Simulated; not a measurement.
**Hf5Br: one candidate of a structure search**

The task: take a trial cell of Hf5Br to zero force and stress.

Method: DFT PBE, scalar-relativistic, plane waves, PAW.

## Step 1: The starting structure

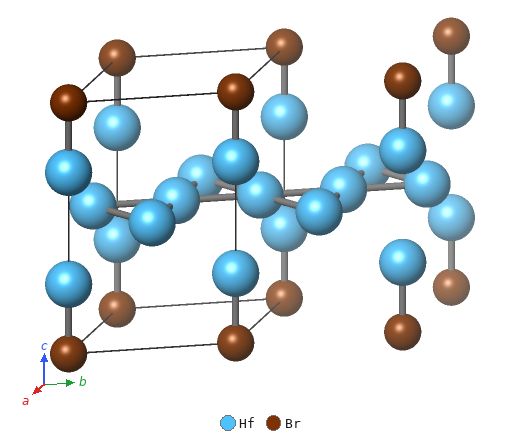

Start, viewed slightly off an axis; hafnium blue, bromine brown. 1×2×1 cells are drawn. Atoms on the faces are drawn again on the opposite ones.

Structure file:

```cif
data_structure
_symmetry_space_group_name_H-M 'P 1'
_symmetry_Int_Tables_number 1
_cell_length_a 4.9155
_cell_length_b 4.9155
_cell_length_c 7.4601
_cell_angle_alpha 90.000
_cell_angle_beta 90.000
_cell_angle_gamma 120.000
_cell_volume 156.10
loop_
_atom_site_label
_atom_site_type_symbol
_atom_site_fract_x
_atom_site_fract_y
_atom_site_fract_z
_atom_site_occupancy
Hf1 Hf 0.50000 0.00000 0.50000 1
Hf2 Hf 0.00000 0.50000 0.50000 1
Hf3 Hf 0.50000 0.50000 0.50000 1
Hf4 Hf 0.00000 0.00000 0.27711 1
Hf5 Hf 0.00000 0.00000 0.72289 1
Br1 Br 0.00000 0.00000 0.00000 1
```

The cell is invented: random cell by space group and Wyckoff sites (P6/mmm, No. 191). Lengths come from tabulated atomic sizes and are only a guess.

## Step 2: A first look at the guess

Contents of input.yaml:

```yaml
crystal:
  lattice:
    - [4.91551733, 0.0, 0.0]
    - [-2.45775867, 4.25696288, 0.0]
    - [0.0, 0.0, 7.46012766]
  atoms:
    - { symbol: Hf, position: [0.5, 0.0, 0.5] }
    - { symbol: Hf, position: [0.0, 0.5, 0.5] }
    - { symbol: Hf, position: [0.5, 0.5, 0.5] }
    - { symbol: Hf, position: [0.0, 0.0, 0.27711085] }
    - { symbol: Hf, position: [0.0, 0.0, 0.72288915] }
    - { symbol: Br, position: [0.0, 0.0, 0.0] }
basis:
  ecutwfc: 420
kpoints:
  mp_grid: { grid: [6, 6, 4] }
hamiltonian:
  xc: pbe
scf:
  occupations: { method: gaussian, width: 0.1 }
  lower_state_search: "off"
output:
  forces: true
  stress: true
  eigenvalues: true
```

Run with:

```bash
$ dft run input.yaml --threads 1 --pin off --max-ram 2560MiB --backend cpu --events-out ev --progress --plain --runs-dir out
```

Output (excerpt; [...] marks lines left out):

```text
[...]
SCF converged after 9 iterations
Free energy (F): -81376.852899 eV
[...]
E sigma→0 (E₀):  -81376.837740 eV
Entropy (-TS):   -0.030319 eV (-5.053 meV/atom)
Fermi energy:    14.508612 eV
[...]
--- Forces (eV/Å), atoms counted from 1 ---
  atom   1  Hf     0.00000000    -0.00000000    -0.00000000
  atom   2  Hf     0.00000000    -0.00000000     0.00000000
  atom   3  Hf     0.00000000    -0.00000000     0.00000000
  atom   4  Hf    -0.00000000     0.00000000    11.65190299
  atom   5  Hf     0.00000000     0.00000000   -11.65190299
  atom   6  Br     0.00000000     0.00000000     0.00000000
[...]
--- Stress (GPa, compression-positive) ---
       28.099699       0.000000       0.000000
        0.000000      28.099699      -0.000000
        0.000000      -0.000000      65.356613
  P = ⅓ Tr σ = 40.5187 GPa (405.187 kbar)
--- Band table (eV; the first three rows and the last of 21) ---
[...]
```

Run time: 22 s. Hardware: 1 thread of Arm Neoverse V1, shared host; peak memory 0.51 GiB.

Read-out: pressure 40.5 GPa, largest force 11.65 eV/Å, gap on this mesh none (metal). A cheap, loose relaxation comes first.

(Part 1 of 3 ends here.)
